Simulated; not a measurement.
**Te2Mo (1T monolayer type, one sheet): testing the settings of Wannier runs**

Which of these Wannier inputs for Te2Mo (1T monolayer type, one sheet) end well? Each is run as it stands.

Method: plane waves, PAW; the settings change from run to run, as each input shows.

### Step 1. The starting structure

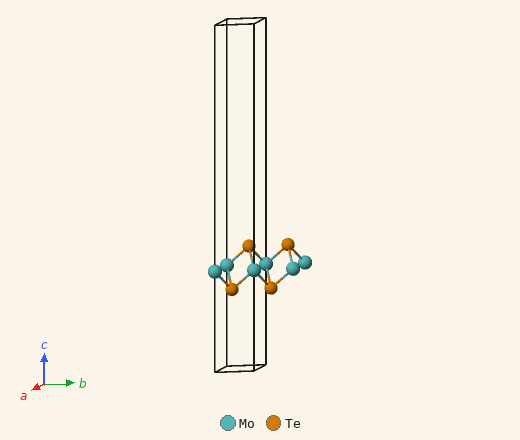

Start, viewed slightly off an axis; molybdenum teal, tellurium orange. 1×2×1 cells are drawn. Atoms on the faces are drawn again on the opposite ones.

Coordinates:

```
CELL_PARAMETERS angstrom
3.53050 0.00000 0.00000
-1.76525 3.05750 0.00000
0.00000 0.00000 30.99778
ATOMIC_POSITIONS crystal
Mo 0.00000 0.00000 0.29034
Te 0.33333 0.66667 0.34931
Te 0.66667 0.33333 0.23138
```

The cell was relaxed beforehand with r2SCAN; those runs aren't shown. No spin polarisation is used. The cell holds one sheet and vacuum, and is periodic in the plane alone.

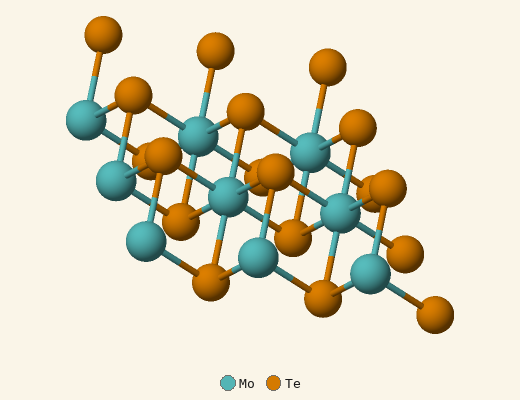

A patch of 3×3 cells of the sheet, seen at a slant, without the cell.

### Step 2. Try 1

The input, input.yaml:

```yaml
crystal:
  lattice:
    - [3.5304964519, 0.0, 0.0]
    - [-1.7652482259, 3.0574996153, 0.0]
    - [0.0, 0.0, 30.9977795776]
  atoms:
    - { symbol: Mo, position: [0.0, 0.0, 0.2903433769] }
    - { symbol: Te, position: [0.3333333333, 0.6666666667, 0.3493060012] }
    - { symbol: Te, position: [0.6666666667, 0.3333333333, 0.2313807527] }
  periodic: [true, true, false]
kpoints:
  mp_grid: { grid: [6, 6, 1] }
  band_path:
    path:
      - [0, 0, 0]
      - [0.5, 0, 0]
      - [0.3333333333333, 0.3333333333333, 0]
      - [0, 0, 0]
    npoints: 10
hamiltonian:
  xc: pbe
scf:
  occupations: { method: fermi_dirac, width: 0.02 }
  n_extra_bands: 6
output:
  forces: false
  stress: false
  eigenvalues: true
  wannier:
    kmesh: [6, 6, 1]
    projections: [{ species: Mo, l: d, shell: 4 }, { species: Te, l: d, shell: 4 }]
    minimise: true
    write_hr: true
    conv_tol: 1.0e-08
    max_iter: 1000
```

Started as:

```bash
> dft run input.yaml --threads 4 --pin off --max-ram 5529MiB --backend cpu --events-out ev --progress --plain --runs-dir out
```

Standard output, shortened:

```text
Warning: RAYON_NUM_THREADS=4 ignored (pool sized by the plan → 4); use --threads N
scf.n_extra_bands = 6 over 23 filled bands (N_el = 46.0): the run solves 29 bands
[...]
Pseudopotentials: kind: paw
Pseudopotential: Mo, paw, valence charge 14, recommended cutoff 420 eV (normal), Mo.paw
Pseudopotential: Te, paw, valence charge 16, recommended cutoff 420 eV (normal), Te.paw
Functional definition: PBE
[...]
Crystal: 3 atoms, lattice volume = 334.605 Å³
Basis set: ecut = 420 eV, 6481 PW (Γ)
Bands: 29, of which v1, the nominal top of the filled ones, is band 23 counted from 1 (22 counted from 0)
Symmetry: 12 space group operations
Space group: P-3m1 (ITA 164), of the structure as read, at distance tolerance 6.9e-5 Å
k-points: 7 of 36
[...]
SCF iter   1: F=—  HF=-18916.208053 eV  |F-HF|=—  |Δ(HF+E_count)|=         —  Δρ=1.33e-3  dr2=1.35e-2  ethr=1.77e-3  ⟨swp⟩=16.7  Hψ=1603  notcnv=0
[...]
SCF iter   7: F=-18916.208080 eV  HF=-18916.208080 eV  |F-HF|=3.44e-9  |Δ(HF+E_count)|=   6.32e-8  Δρ=1.75e-6  dr2=2.37e-8  ethr=2.17e-10  ⟨swp⟩=12.7  Hψ=692  notcnv=0
[...]
NSCF: frozen V_eff on 31 k-points
NSCF: frozen V_eff on 10 k-points
WARN: eigensolver did not converge in 10 slots of this pass, the one above among them; of largest residual over every band (k=2): 2 band(s) unlocked (lowest unlocked band 27, counted from 0; max residual 1.17e-2 eV among the unlocked bands, 1.17e-2 eV over every band); of lowest unlocked [...]
the Wannier pass solved 10 of the 36 points of its mesh, and has the states at the others by symmetry: states obtained by the crystal's operations at points that were solved too leave a residual of 2.86e-13 eV (read by the count's bands and the next), within 6.67e-6 eV
NSCF: frozen V_eff on 10 k-points
the Wannier pass solved 10 of the 36 points of its mesh, and has the states at the others by symmetry: states obtained by the crystal's operations at points that were solved too leave a residual of 6.27e-13 eV (read by the count's bands and the next), within 6.67e-6 eV
SCF converged after 7 iterations
Free energy (F): -18916.208080 eV
[...]
E sigma→0 (E₀):  -18916.205995 eV
Entropy (-TS):   -0.004171 eV (-1.390 meV/atom)
Fermi energy:    -4.040680 eV
[...]
--- Band table (eV; the first three rows and the last of 7) ---
[...]
  ° read free of the cell's end (the report's vacuum.weakly_bound_levels)
Wannier search: line search 1 of at most 1000: gauge-dependent spread (as the search counts it) 1.1206532 Å², largest recent change 1.9e-1 Å² and fall left 3.8e-4 Å² against conv_tol 1.0e-8 Å², 0 stops escaped
Wannier search: line search 100 of at most 1000: gauge-dependent spread (as the search counts it) 1.0519915 Å², largest recent change 1.1e-7 Å² and fall left 3.9e-9 Å² against conv_tol 1.0e-8 Å², 5 stops escaped
WARN: <dir> 300 periodic images of 292 elements of H(R) lie 4.88e-4 to 1.95e-3 Å beyond their element's nearest image, near the 9.77e-4 Å window within which an element is shared among its images; whether they share it moves the interpolated H(k) by 1.1e-2 eV (Frobenius norm, root mean [...]
```

It took 5 s on 4 threads of Intel Xeon 6975P-C (Granite Rapids), shared host; peak memory 0.65 GiB.

The run ended, but the log doubts its result. The cause: the eigensolver left some bands unconverged. Such a warning often concerns the highest empty bands alone; the analysis is set aside here to be safe.

### Step 3. Try 2

Changes to input.yaml since step 2:

```diff
@@ -30,6 +30,10 @@
     kmesh: [6, 6, 1]
-    projections: [{ species: Mo, l: d, shell: 4 }, { species: Te, l: d, shell: 4 }]
+    projections: [{ species: Mo, l: d, shell: 4 }]
     minimise: true
     write_hr: true
-    conv_tol: 1.0e-08
+    conv_tol: 0.001
     max_iter: 1000
+  write_density: true
+  write_potential: true
+  elf: true
+  volumetric_format: npy
```

Started as:

```bash
> dft run input.yaml --threads 4 --pin off --max-ram 5529MiB --backend cpu --events-out ev --progress --plain --runs-dir out
```

Standard output, shortened:

```text
Warning: RAYON_NUM_THREADS=4 ignored (pool sized by the plan → 4); use --threads N
scf.n_extra_bands = 6 over 23 filled bands (N_el = 46.0): the run solves 29 bands
[...]
[... 4 set-up lines as earlier in the session ...]
[...]
Crystal: 3 atoms, lattice volume = 334.605 Å³
Basis set: ecut = 420 eV, 6481 PW (Γ)
Bands: 29, of which v1, the nominal top of the filled ones, is band 23 counted from 1 (22 counted from 0)
[... 2 set-up lines as earlier in the session ...]
k-points: 7 of 36
[...]
SCF iter   1: F=—  HF=-18916.208053 eV  |F-HF|=—  |Δ(HF+E_count)|=         —  Δρ=1.33e-3  dr2=1.35e-2  ethr=1.77e-3  ⟨swp⟩=16.7  Hψ=1603  notcnv=0
[...]
SCF iter   7: F=-18916.208080 eV  HF=-18916.208080 eV  |F-HF|=3.44e-9  |Δ(HF+E_count)|=   6.32e-8  Δρ=1.75e-6  dr2=2.37e-8  ethr=2.17e-10  ⟨swp⟩=12.7  Hψ=692  notcnv=0
[...]
NSCF: frozen V_eff on 31 k-points
NSCF: frozen V_eff on 10 k-points
[...]
WARN: eigensolver did not converge in 10 slots of this pass, the one above among them; of largest residual over every band (k=2): 2 band(s) unlocked (lowest unlocked band 27, counted from 0; max residual 1.17e-2 eV among the unlocked bands, 1.17e-2 eV over every band); of lowest unlocked [...]
the Wannier pass solved 10 of the 36 points of its mesh, and has the states at the others by symmetry: states obtained by the crystal's operations at points that were solved too leave a residual of 2.86e-13 eV (read by the count's bands and the next), within 6.67e-6 eV
NSCF: frozen V_eff on 10 k-points
the Wannier pass solved 10 of the 36 points of its mesh, and has the states at the others by symmetry: states obtained by the crystal's operations at points that were solved too leave a residual of 4.77e-13 eV (read by the count's bands and the next), within 6.67e-6 eV
WARN: The output density's exchange-correlation potential varies sharply where the density is thin. Do not read a vacuum level from v_tot or v_xc, or from such a field of the output density. On a cell that repeats whose density bears no net charge and no dipole along the vacuum's axis use [...]
SCF converged after 7 iterations
Free energy (F): -18916.208080 eV
[...]
E sigma→0 (E₀):  -18916.205995 eV
Entropy (-TS):   -0.004171 eV (-1.390 meV/atom)
Fermi energy:    -4.040680 eV
[...]
--- Band table (eV; the first three rows and the last of 7) ---
[...]
  ° read free of the cell's end (the report's vacuum.weakly_bound_levels)
Wannier search: line search 1 of at most 1000: gauge-dependent spread (as the search counts it) 1.0268733 Å², largest recent change 1.8e-1 Å² and fall left 3.5e-4 Å² against conv_tol 1.0e-3 Å², 0 stops escaped
```

It took 4 s on 4 threads of Intel Xeon 6975P-C (Granite Rapids), shared host; peak memory 0.67 GiB.

The run ended, but the log doubts its result. The cause: the eigensolver left some bands unconverged. Such a warning often concerns the highest empty bands alone; the analysis is set aside here to be safe.

### Step 4. Summary

| try | settings | ended | fault | time |
| --- | --- | --- | --- | --- |
| 1 | PBE, 15 functions, 6×6×1 | ended with warnings | the eigensolver left some bands unconverged | 5 s |
| 2 | PBE, 5 functions, 6×6×1 | ended with warnings | the eigensolver left some bands unconverged | 4 s |

**Reading.** 2 ended with warnings. No run passed without a fault or warning, so no result is quoted.
